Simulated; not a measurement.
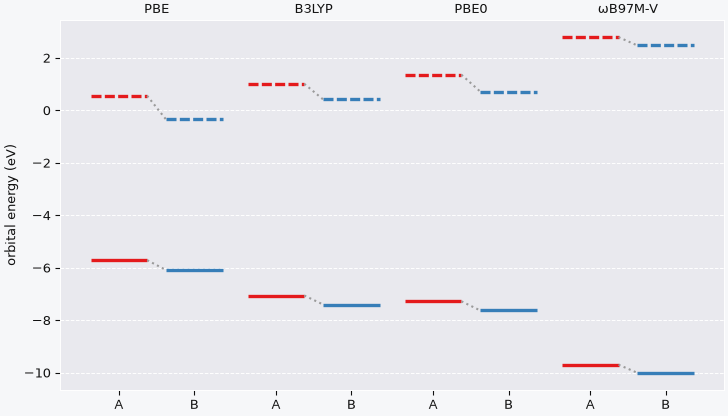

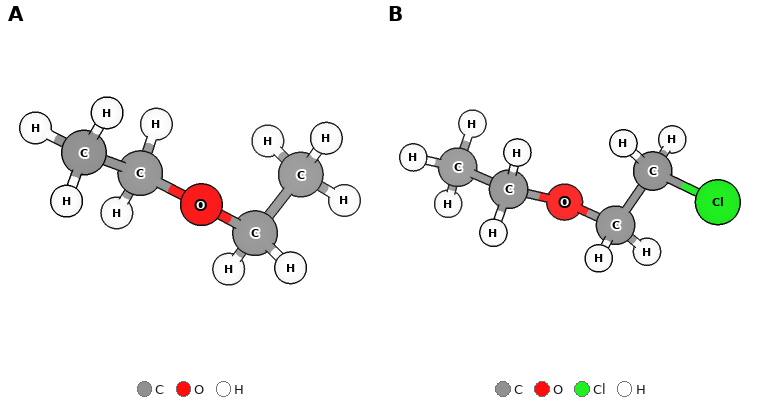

One change: A, C₄H₁₀O (SMILES CCOCC), becomes B, C₄H₉ClO (SMILES CCOCCCl). H on C is replaced by Cl. HOMO (solid) and LUMO (dashed) computed in def2-TZVPP at PBE0-D4/def2-TZVP geometries, both minima by their frequencies, gas phase. Empty levels above zero depend strongly on the basis.

Question: What does the change do to HOMO and LUMO?

Answer: PBE: the HOMO falls by 0.38 eV, the LUMO falls by 0.90 eV, and the separation goes from 6.27 to 5.74 eV. B3LYP: the HOMO falls by 0.34 eV, the LUMO falls by 0.60 eV, and the separation goes from 8.07 to 7.82 eV. PBE0: the HOMO falls by 0.35 eV, the LUMO falls by 0.64 eV, and the separation goes from 8.64 to 8.34 eV. ωB97M-V: the HOMO falls by 0.31 eV, the LUMO falls by 0.32 eV, and the separation goes from 12.49 to 12.48 eV.

Question: Do the functionals agree on the effect?

Answer: They agree on the direction for both levels; the HOMO shift lies between −0.38 and −0.31 eV and the LUMO shift between −0.90 and −0.32 eV, while the separations themselves differ by up to 6.7 eV between functionals.

Note: one conformer of each flexible molecule.
